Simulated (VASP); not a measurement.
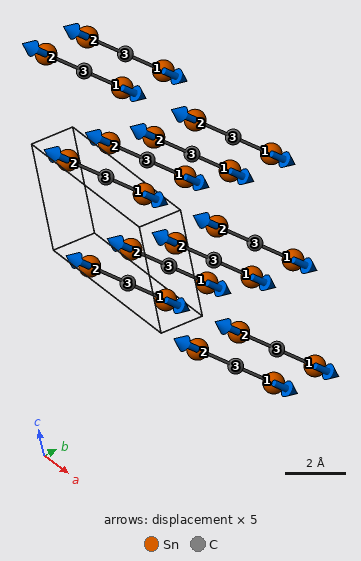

A relaxation of a crystal of Sn2C (a generated structure, set up in I4/mmm). The starting structure is drawn; blue arrows show the displacements (the part carried along by the change of the cell is left out), magnified 5 times.

Style: ball-and-stick. Shown: the cell of the calculation, repeated 2 × 2 × 2 with one cell outlined, slightly off an axis.

The run lets cell and atoms move.

All numbers below come from Kohn-Sham DFT of a periodic cell, PBE, VASP PAW PBE potentials, recommended (VASP).

Input
```
SYSTEM = Sn2C
PREC = Normal
ENCUT = 520
EDIFF = 1E-4
ISMEAR = 0
SIGMA = 0.15
LREAL = .False.
LASPH = .True.
NELM = 60
ALGO = Fast
ISIF = 3
LWAVE = .False.
LCHARG = .False.
GGA = PE
IBRION = 2
NSW = 24
EDIFFG = -0.08
```

Run as
```bash
cat potpaw_PBE.64/Sn_d/POTCAR potpaw_PBE.64/C/POTCAR > POTCAR
mpirun -np 1 vasp_std > vasp.out
```

Question: Atoms of which element are displaced furthest, and by how much?

Answer: Tin: up to 0.22 Å, against 0.00 Å for carbon.

Question: What did the optimiser do to the structure, and how much energy did it gain?

Answer: The largest moves relative to the cell, 0.22 Å, are those of Sn1 and Sn2. Sn1 goes along [1 1 0]. C stays in place. The volume changes by +13.1 %, with a = b = c 4.591 → 4.876 Å (+6.2 %), α 122.0° → 125.0°, β 122.0° → 125.0°, γ 86.6° → 81.6°. Among the contacts that change: Sn1–C3 1.707 → 2.104 Å. The space group stays I4/mmm (No. 139). Over 21 geometry steps the energy falls by 1133 meV per atom. Largest force component: 12 eV/Å at the start, 0.013 eV/Å at the end. The pressure goes from 36.90 to −0.35 GPa. At step 1 the optimiser overshot: the energy rose above the start, and later steps came back. The volume changes by over a tenth within one run on a fixed set of plane waves, so the end point should be relaxed again from the new cell. It ran on 1 thread of Intel(R) Xeon(R) Platinum 8488C (Sapphire Rapids), on a shared host.

Timing: the PBE cell relaxation behind this (3 atoms in its input) took 4.6 min of wall time on one MPI rank of Intel Xeon Platinum 8488C (Sapphire Rapids). The machine was shared with other jobs, which can slow a run.
